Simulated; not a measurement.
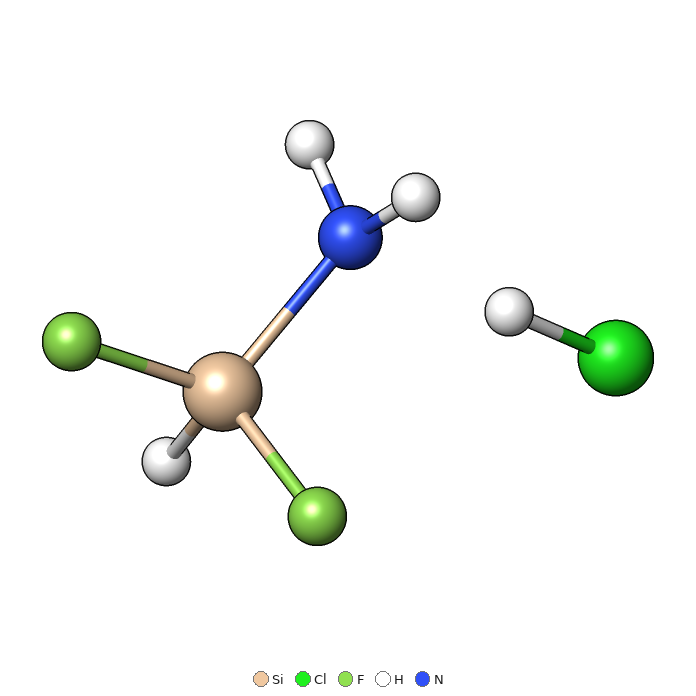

Harmonic vibrations computed with RKS PBE0-D4/def2-TZVP at a stationary point of the same level.

> Minimum or transition state?

A minimum: no imaginary frequency, and the lowest mode lies at 27 cm⁻¹.

> List the wavenumbers.

21 modes: 27, 38, 127, 217, 280, 328, 373, 534, 659, 710, 766, 828, 853, 888, 946, 990, 1581, 2328, 2549, 3561, 3649 cm⁻¹.

The PBE0-D4/def2-TZVP vibrational analysis behind this (9 atoms in its input) took 2.7 min on 4 threads of Arm Neoverse N1. The host was shared with other jobs. The program was a development build.
